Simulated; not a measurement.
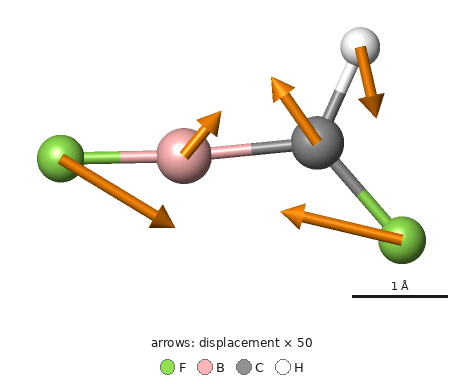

This is a relaxation of CHBF2. The starting structure is drawn; orange arrows show the displacements, magnified 50 times. The two geometries are superimposed by the best rigid fit.

Style: ball-and-stick. Shown face on.



Theory: RKS PBE0-D4/def2-TZVP.

Input
```yaml
crystal:
  periodic: [false, false, false]
  atoms:
    - {symbol: F, position_ang: [-0.300544, -1.543508, 1.833630]}
    - {symbol: B, position_ang: [-0.254269, -0.614799, 0.929859]}
    - {symbol: C, position_ang: [-0.163283, 0.462927, 0.022986]}
    - {symbol: F, position_ang: [-0.510598, 0.417997, -1.290862]}
    - {symbol: H, position_ang: [0.215904, 1.441366, 0.371185]}
basis:
  gaussian: {orbitals: def2-TZVP}
hamiltonian: {xc: pbe0, dispersion: d4}
relax: {f_tol: 0.005, max_steps: 200}
```

Launched with:
```bash
dft run in.yaml --threads 2 --pin off --events-out ev --progress --plain --max-ram 4352MiB
```

Question: Atoms of which element are displaced furthest, and by how much?

Answer: Fluorine: up to 0.028 Å, against 0.017 Å for carbon.

Question: What happened in the run?

Answer: F1 moves most after the best rigid fit: 0.028 Å. By element the largest moves are F 0.028 Å, C 0.017 Å, H 0.015 Å, B 0.012 Å. Some distances before and after: C3–H5 1.106 → 1.085 Å, B2–C3 1.411 → 1.394 Å, F1–B2 1.297 → 1.281 Å, C3–F4 1.360 → 1.355 Å. After 6 accepted moves (8 points after the start) the energy has fallen by 0.53 kcal/mol. Largest force component: 0.58 eV/Å at the start, 0.0028 eV/Å at the end. The line search rejected the trial steps at points 2, 6 of the run, counted from 0. Cost: 13 s on 2 threads of Intel Xeon Platinum 8488C (shared host).
